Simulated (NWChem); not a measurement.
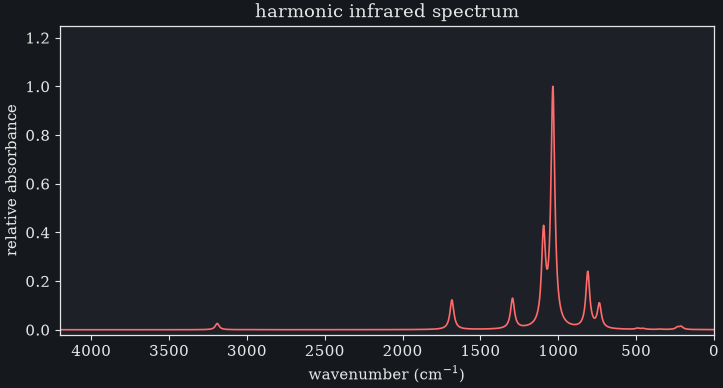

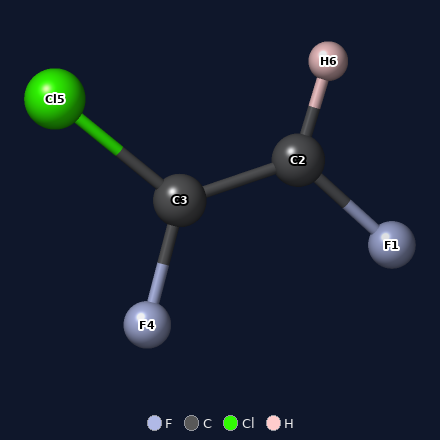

Infrared spectrum of C₂HClF₂, SMILES F/C=C(\F)Cl. Unscaled harmonic wavenumbers and double-harmonic intensities, BLYP/6-31+G(d) (dispersion D3(BJ)), NWChem 7.3.0, at a geometry relaxed at this level, isolated molecule. Lorentzian lines of 30 cm⁻¹ full width. Close modes add up in the curve.

> Which is the highest mode?

3190.9 cm⁻¹ (7.0 km/mol).

> List the modes.

```csv
cm⁻¹,km/mol
210.1,3.1
233.8,2.5
344.8,0.5
453.1,1.1
489.7,1.3
736.1,27.1
810.5,63.2
1034.7,267.2
1094.8,101.1
1293.9,33.9
1683.1,33.3
3190.9,7.0
```

Note: double-zeta basis.

Run time: the NWChem run behind this (6 atoms in its input) took 2 min of wall time on one thread of Intel Xeon 6975P-C (Granite Rapids). The host was shared with other jobs, which can slow a run.
